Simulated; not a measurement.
# Layer-resolved density of states of P/Ru(0001)

The density of states of P/Ru(0001), projected onto the atoms of each layer (PBE, 6 × 6 k-points in the plane). Symbols along the top name the layers, the dashed line is the Fermi level. The brightest or darkest 1 % of values share one colour.

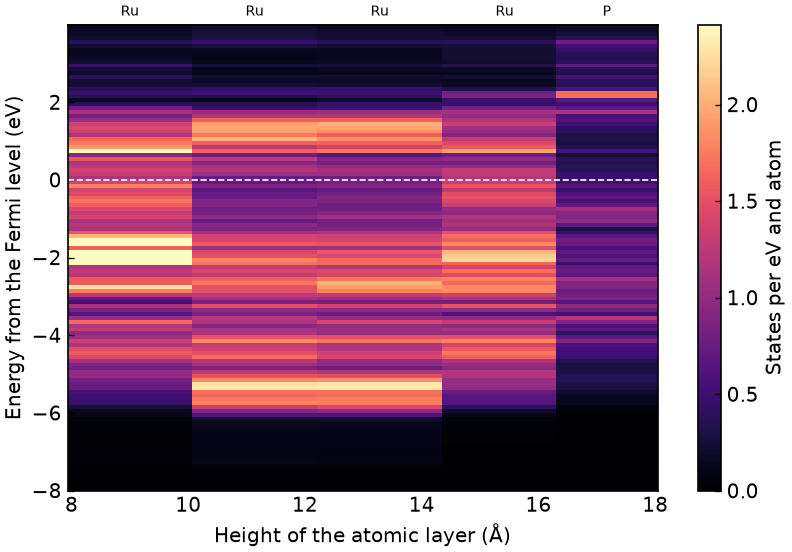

Within 1 eV of the Fermi level the Ru layer at 9.0 Å has the most states, 1.49 per eV and atom, and the P layer at 17.2 Å (one atom a cell, where full layers have four) the fewest, 0.55. There is one P atom to 25.3 Å² of surface. P sits on the upper face alone, in fcc hollows; whether it would rather sit elsewhere isn't told here. The lower face is bare.

Unless a measurement is named, the values are calculated.

Cost of the run (relaxation of atoms and DOS, PBE, PRu16, 17 atoms, k-mesh 6×6×1, cutoff 420 eV): 2.6 min of wall time on 4 threads of Arm Neoverse V1, shared host.
